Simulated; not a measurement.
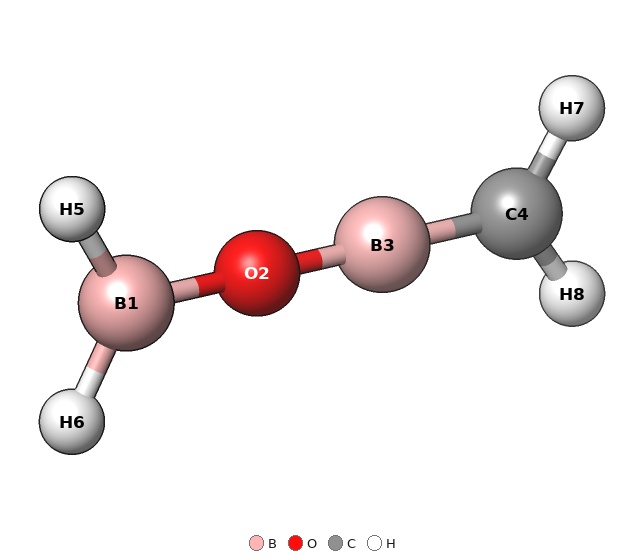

The atoms are numbered. Computed geometry: PBE0-D4/def2-TZVP optimisation. No frequency run is at hand to confirm it as a minimum.

**Describe the coordination of atom 4.**

C4 has 3 neighbours (B3 at 1.39, H7 at 1.08, H8 at 1.08 Å); the arrangement is trigonal planar.

**How are the neighbours of atom 2 arranged?**

O2 has 2 neighbours (B1 at 1.35, B3 at 1.29 Å); the arrangement is linear.

**What is the geometry at B3?**

B3 has 2 neighbours (O2 at 1.29, C4 at 1.39 Å); the arrangement is linear.

**Describe the coordination of atom 1.**

B1 has 3 neighbours (O2 at 1.35, H5 at 1.19, H6 at 1.19 Å); the arrangement is trigonal planar.

Run time: the PBE0-D4/def2-TZVP run behind this (8 atoms in its input) took 9 s (wall time) on 2 threads of Intel Xeon 6975P-C. The host was shared, and the program was a development build.
